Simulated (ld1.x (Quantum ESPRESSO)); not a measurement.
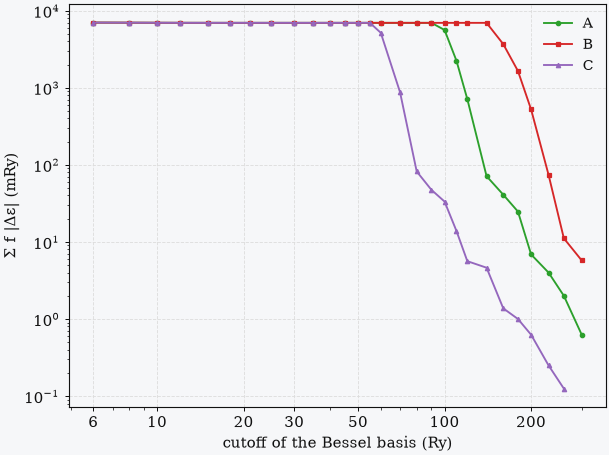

The occupation-weighted error of the valence levels in a spherical-Bessel basis for 3 variants of one potential.

Base settings:

| Property | Result |
| --- | --- |
| Element | Tm (Z = 69) |
| Generator | ld1.x (Quantum ESPRESSO) 7.5 |
| Type | norm-conserving RRKJ (Kleinman–Bylander form) |
| Functional | PBE |
| Relativity | scalar-relativistic |
| Frozen core | [Xe] |
| Valence charge | 15 |
| Reference configuration | 4f12.5 5d0.5 6s2 6p0 |
| Partial waves | 6p (bound, empty): rc 3.15 bohr; 5d (bound): rc 2.80 bohr; 4f (bound): rc 1.25 bohr; 6s (bound): rc 2.95 bohr |
| Local potential | the s channel |
| Core correction | a·sin(br)/r model core inside 0.75 bohr |
| rho0 | 0.001 |

Question: Match the curves to these variants:
1. base
2. waves 4f (bound): rc 1.62 bohr
3. type TM; rho0 0

Answer: A = 1, B = 3, C = 2.

Time and hardware: 3 timed runs behind this took 3.2 to 12 s of wall time each, on one thread (processor not recorded).
